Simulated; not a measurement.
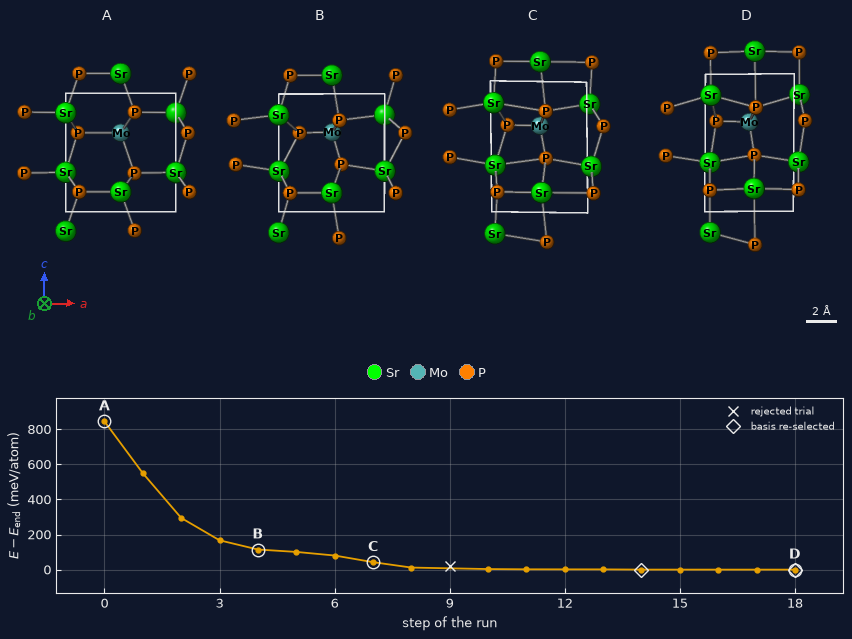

Frames of a relaxation of crystalline Sr3MoP4 (built on the Al3GaN4-6 type type), marked on the history of the run. A ball-and-stick model of the cell of the calculation, seen along the b axis.

The calculation used an electronic-structure code, DFT, PBEsol, plane waves, PAW.

Input file:
```yaml
crystal:
  lattice:
    - [7.40682556, 0.0, 0.0]
    - [0.0, 4.59527203, 0.0]
    - [-0.00493421, 0.0, 7.95594392]
  atoms:
    - { symbol: Sr, position: [0.50009873, 0.5, 0.16728039] }
    - { symbol: Sr, position: [0.00076357, 0.5, 0.83496431] }
    - { symbol: Sr, position: [0.00088655, 0.0, 0.3315828] }
    - { symbol: Mo, position: [0.49971489, 0.0, 0.66616374] }
    - { symbol: P, position: [0.11013543, 0.0, 0.66629554] }
    - { symbol: P, position: [0.12258652, 0.5, 0.16717386] }
    - { symbol: P, position: [0.62590355, 0.5, 0.84127752] }
    - { symbol: P, position: [0.62350976, 0.0, 0.32526284] }
kpoints:
  mp_grid: { grid: [4, 4, 4] }
hamiltonian:
  xc: pbesol
scf:
  occupations: { method: fermi_dirac, width: 0.03 }
relax:
  f_tol: 0.01
  cell: {}
  max_steps: 120
output:
  write_density: true
  write_potential: true
  elf: true
  volumetric_format: npy
```

Run as
```bash
dft run input.yaml --threads 4 --pin off --max-ram 4608MiB --backend cpu --events-out ev --progress --plain --runs-dir out
```

**What happens along the run?**

The atom that moves furthest relative to the cell is P8 (0.87 Å roughly along [−1 0 1]). By element the largest moves are P 0.87 Å, Sr 0.41 Å, Mo 0.15 Å. The volume changes by −10.8 %, with a 7.407 → 5.959 Å (−19.5 %), b 4.595 → 4.390 Å (−4.5 %), c 7.956 → 9.231 Å (+16.0 %), β 90.0° → 89.3°. Some distances before and after: Sr1–P6 4.611 → 2.987 Å, Sr3–P8 4.612 → 3.032 Å, Sr2–P7 4.631 → 3.134 Å, Sr1–P7 2.757 → 3.785 Å. New near contacts form, among them: Sr1–P6 (4.61 → 2.99 Å), Sr2–P7 (4.63 → 3.13 Å), Sr3–P8 (4.61 → 3.03 Å). Bond angles that change, for instance: Sr1–P8–Mo4 108.9° → 134.9°, Sr1–P8–Sr3 109.7° → 84.1°, P8–Sr1–P8 111.9° → 88.7°. The space group stays Pm (No. 6). The energy falls by 844 meV per atom in 15 accepted moves (18 points after the start). Largest force component: 3.9 eV/Å at the start, 0.0045 eV/Å at the end. Pressure: −2.32 GPa at the start and 0.00 GPa at the end. The line search rejected the trial step at point 9 of the run, counted from 0. The SCF was repeated twice at an unchanged geometry on a basis and grid sized afresh for the cell, which shifted the energy by 1.2 meV per atom at most. Energy changes below include the shifts from bases selected anew. From step 0 to 4: P atoms move most (0.64 Å), volume −7.4 %, energy −730 meV per atom. From step 4 to 7: P6 moves most (0.30 Å), volume −0.5 %, energy −72.0 meV per atom. From step 7 to 18: P5 moves most (0.28 Å), volume −3.2 %, energy −42.6 meV per atom.

```
step  E − E(0), meV/atom  largest force component, eV/Å  pressure, GPa  volume, Å³/atom                      note
   0                0.00                         3.8521          -2.32           33.849                          
   1             -295.10                         3.9486          -3.04           33.396                          
   2             -549.74                         3.0270          -2.36           32.761                          
   3             -677.19                         1.7310           0.25           32.070                          
   4             -729.65                         0.3445           0.49           31.332                          
   5             -743.36                         0.2772           0.28           31.614                          
   6             -763.83                         0.3428          -0.43           31.864                          
   7             -801.63                         0.4283          -0.54           31.167                          
   8             -832.50                         0.7438           0.26           30.122                          
   9             -825.80                         0.7376           0.75           29.666                  rejected
  10             -840.96                         0.3340           0.22           30.017                          
  11             -842.37                         0.0603           0.02           30.148                          
  12             -842.65                         0.0554          -0.07           30.123                          
  13             -842.80                         0.0068           0.01           30.106                          
  14             -844.04                         0.0084           0.08           30.106  same geometry, new basis
  15             -844.15                         0.0212           0.00           30.175                          
  16             -844.18                         0.0118           0.00           30.186                          
  17             -844.19                         0.0045           0.00           30.183                          
  18             -844.20                         0.0045           0.00           30.183  same geometry, new basis
```

The PBEsol relaxation behind this (8 atoms in its input) took 3.1 min of wall time on 4 threads of Arm Neoverse V1, with a peak memory of 0.67 GiB. The host was shared, and the program was a development build.
